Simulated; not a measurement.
**C5H8AlF (SMILES CC#[C][Al]([F])[CH2]C): density, localisation and related maps**

```csv
atom,x (Å),y (Å),z (Å)
C,-1.2881,-3.4253,-1.4589
C,-0.6732,-2.5129,-0.5042
C,-0.1536,-1.7485,0.2993
C,-0.0772,1.2476,1.9540
C,-1.3635,1.6869,1.2348
Al,0.6168,-0.5301,1.5343
F,2.0048,-1.0230,2.3265
H,-2.1988,-2.9899,-1.9023
H,-1.5689,-4.3749,-0.9737
H,-0.5931,-3.6644,-2.2810
H,-0.2143,1.2898,3.0519
H,0.7402,1.9682,1.7573
H,-1.6776,2.7017,1.5334
H,-1.2389,1.6953,0.1393
H,-2.2063,1.0098,1.4514
```

Geometry: B3LYP/def2-SVP.

Method: isolated molecule in a Gaussian basis; Kohn-Sham density functional theory, functional PBE0.

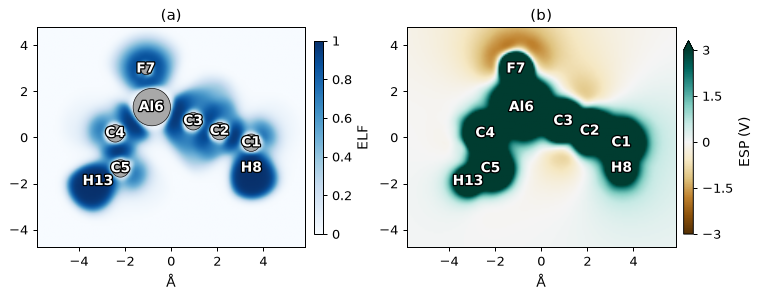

Figure 1. (a) electron localisation function; (b) electrostatic potential on the plane of atoms C2, C1 and H8. Grey discs cover the atomic cores in the ELF map.

What does the map show?

The section cuts through C, Al, F and H sites.
C–C (1.22 Å): the ELF peaks at about 0.85 between the atoms (a short, multiple covalent bond).
Al–F (1.67 Å): the ELF peaks at about 0.85 in the valence shell of F, 0.6 Å from its nucleus, and is about 0.25 at the midpoint.
C–Al (1.90 Å): the ELF peaks at about 0.95 between the atoms: a polar covalent bond.
C–H (1.10 Å): the ELF climbs to about 1 towards the hydrogen, as it does in any bond to H; an ordinary covalent bond to hydrogen.
C–Al (1.95 Å): the ELF peaks at about 0.95 between the atoms, as expected for a polar covalent bond.
The ELF also peaks beside F7, away from the bonds: lone-pair regions.
In this plane, outside the dense part of the molecule, the potential is most negative (−1.9 V) near F7.

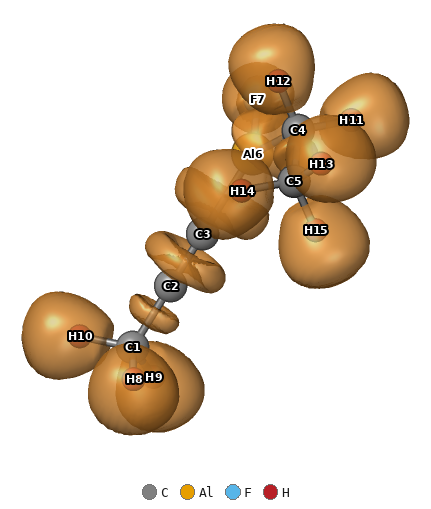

Figure 2. Isosurface of the electron localisation function at 0.8 (orange), seen at an oblique angle. Core shells and regions of very low density are left out.

What do the ELF domains correspond to?

At this value the surface marks out one region between bonded Al–C atoms (shared pairs), three regions between bonded C–C atoms (shared pairs), eight regions around hydrogen nuclei, one lobe of the valence shell of C pointing towards Al (polar bonds) and one region wrapped around F (its valence shell).

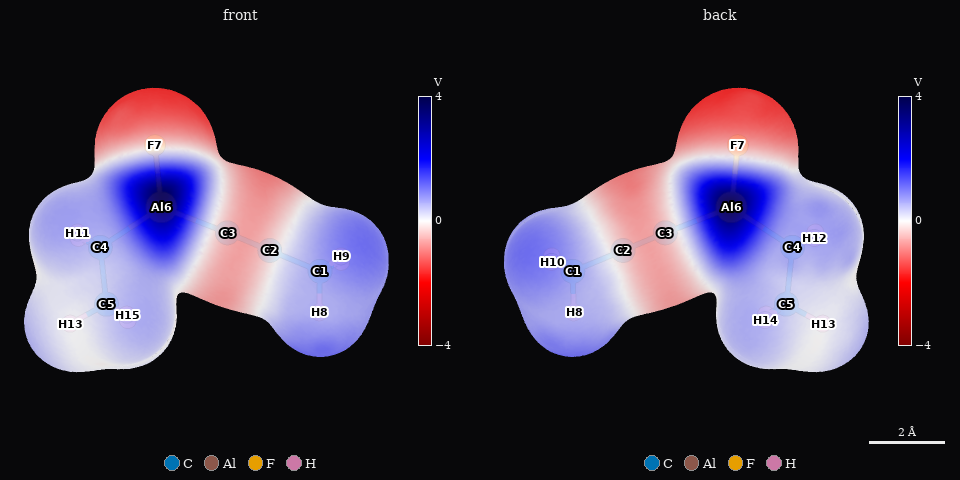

Figure 3. The electrostatic potential painted on the density surface at 0.002 e/bohr³, seen from the front and from behind; red is negative and blue positive.

Describe the electrostatic potential map.

The most negative region (about −1.6 V) lies over F7, the most positive (about +3.5 V) over Al6.

What dipole moment does the calculation give?

Its dipole moment is 2.86 D.

Cost: the run behind this (15 atoms in its input) took 5.7 s of wall time on 4 threads of Arm Neoverse V1. Command: `dft run input.yaml --threads 4 --pin off --max-ram 7830MiB --events-out events.jsonl --progress --plain --runs-dir runs`. The host was shared with other jobs. The program was a development build.
